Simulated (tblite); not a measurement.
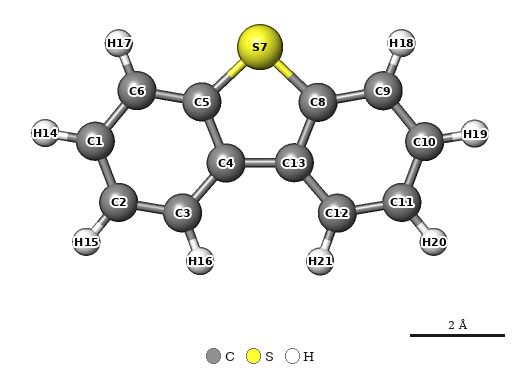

C12H8S, before the relaxation. The picture is a ball-and-stick view, seen face on.

Level of theory: GFN2-xTB geometry optimisation, gas phase in tblite 0.8.0.

```xyz
21

C     3.5264   -0.1502    0.1029
C     2.9879    1.1284   -0.0809
C     1.6176    1.3075   -0.1259
C     0.7187    0.2176   -0.0194
C     1.2760   -1.0586    0.1718
C     2.6671   -1.2522    0.2210
S     0.0672   -2.2623    0.2848
C    -1.2070   -1.1324    0.1175
C    -2.5891   -1.4243    0.1165
C    -3.5076   -0.3746   -0.0362
C    -3.0574    0.9274   -0.1972
C    -1.6875    1.2020   -0.1952
C    -0.7365    0.1647   -0.0306
H     4.5994   -0.2890    0.1456
H     3.6541    1.9880   -0.1618
H     1.2101    2.3154   -0.2545
H     3.0866   -2.2436    0.3640
H    -2.9491   -2.4467    0.2366
H    -4.5709   -0.5803   -0.0342
H    -3.7631    1.7418   -0.3103
H    -1.3515    2.2382   -0.3151
```

Where does the relaxation end?

H21 moves most after the best rigid fit: 0.075 Å. By element the largest moves are H 0.075 Å, C 0.069 Å, S 0.060 Å. Some distances before and after: C5–S7 1.710 → 1.750 Å, C8–C9 1.413 → 1.385 Å, C12–C13 1.417 → 1.392 Å, C5–C6 1.405 → 1.385 Å. Among the angles between lasting bonds that change: C5–S7–C8 93.2° → 90.8°, C3–C4–C13 131.4° → 129.2°, C2–C3–C4 121.8° → 119.6°. After 24 geometry steps the energy has fallen by 4.44 kcal/mol.

History of the run:

| step | E − E(0), kcal/mol |
| --- | --- |
| 0 | 0.00 |
| 1 | -2.64 |
| 2 | -3.19 |
| 3 | -3.43 |
| 4 | -3.77 |
| 5 | -3.95 |
| 6 | -4.10 |
| 7 | -4.18 |
| 8 | -4.26 |
| 9 | -4.31 |
| 10 | -4.34 |
| 11 | -4.35 |
| 12 | -4.36 |
| 13 | -4.37 |
| 14 | -4.38 |
| 15 | -4.38 |
| 16 | -4.39 |
| 17 | -4.40 |
| 18 | -4.40 |
| 19 | -4.41 |
| 20 | -4.42 |
| 21 | -4.43 |
| 22 | -4.43 |
| 23 | -4.44 |
| 24 | -4.44 |

The structure at the end:

```xyz
21

C     3.4679   -0.1412    0.1010
C     2.9265    1.1292   -0.0718
C     1.5601    1.3115   -0.1277
C     0.7136    0.2129   -0.0087
C     1.2778   -1.0622    0.1656
C     2.6491   -1.2474    0.2212
S     0.0692   -2.3213    0.2969
C    -1.2123   -1.1431    0.1160
C    -2.5700   -1.4168    0.1174
C    -3.4535   -0.3661   -0.0369
C    -2.9892    0.9368   -0.1904
C    -1.6364    1.2074   -0.1916
C    -0.7255    0.1660   -0.0379
H     4.5396   -0.2647    0.1420
H     3.5851    1.9802   -0.1645
H     1.1431    2.2979   -0.2636
H     3.0601   -2.2359    0.3558
H    -2.9210   -2.4300    0.2373
H    -4.5159   -0.5584   -0.0388
H    -3.6977    1.7431   -0.3102
H    -1.2796    2.2191   -0.3116
```

After the run, drawn alike:

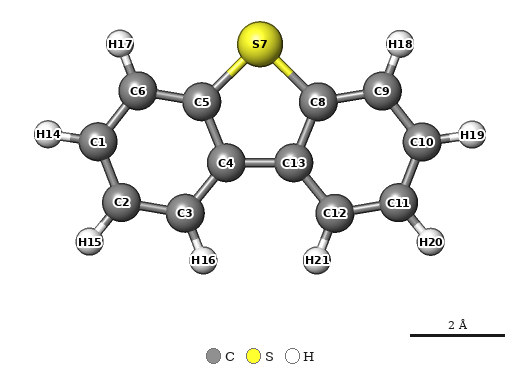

Run time: the GFN2-xTB geometry optimisation behind this (21 atoms in its input) took 0.17 s of wall time on 2 threads of AMD EPYC 9R45, with a peak memory of 0.18 GiB. The host was shared with other jobs.
